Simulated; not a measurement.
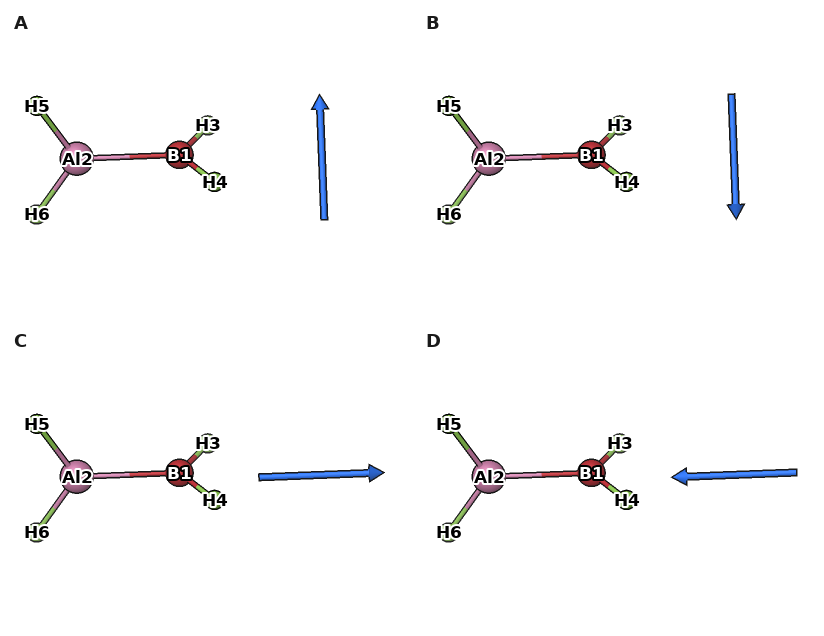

The same molecule four times, each with an arrow. The computed structure is the end point of a PBE0-D4/def2-TZVP optimisation. No frequency run is at hand to confirm it as a minimum. Level of theory: RKS PBE0-D4/def2-TZVP.

**Which arrow points along the dipole moment, from the negative to the positive end?**

C. The dipole moment is 0.42 D; it points from the side of H5, H6 to the side of H3, H4 (the outermost atoms at the two ends).

Time and hardware: the PBE0-D4/def2-TZVP relaxation behind this (6 atoms in its input) took 26 s of wall time on 2 threads of Intel Xeon Platinum 8259CL. The host was shared, and the program was a development build.
